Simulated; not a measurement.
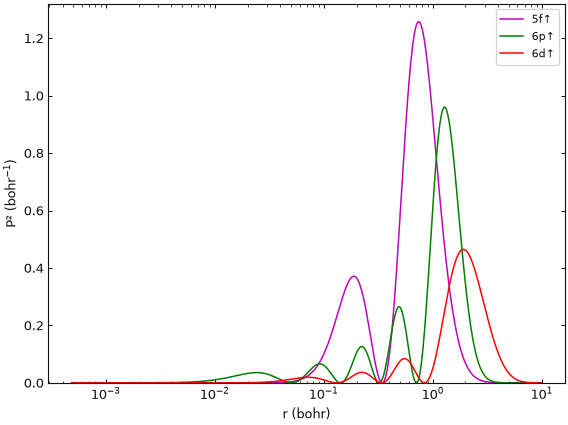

Rf⁺ (Z = 104, 103 electrons) in the configuration [Rn] 5f14 6d1 7s2 (high spin). Theory: scalar-relativistic Kohn-Sham, Slater X-alpha with alpha = 0.636, spin-polarised, spherical densities, point nucleus (computed with the in-house radial solver).

The plot shows the radial probability densities P² of 5f up, 6p up and 6d up.

**Describe it and give its main numbers.**

5f up: outer maximum at 0.744 bohr, ⟨r⟩ = 0.948 bohr, 1 node, eigenvalue −23.7 eV; 6p up: outer maximum at 1.28 bohr, ⟨r⟩ = 1.46 bohr, 4 nodes, eigenvalue −40.2 eV; 6d up: outer maximum at 1.91 bohr, ⟨r⟩ = 2.50 bohr, 3 nodes, eigenvalue −8.47 eV.

Time and hardware: the run behind this needed 0.45 s (wall time) on one thread (processor not recorded).
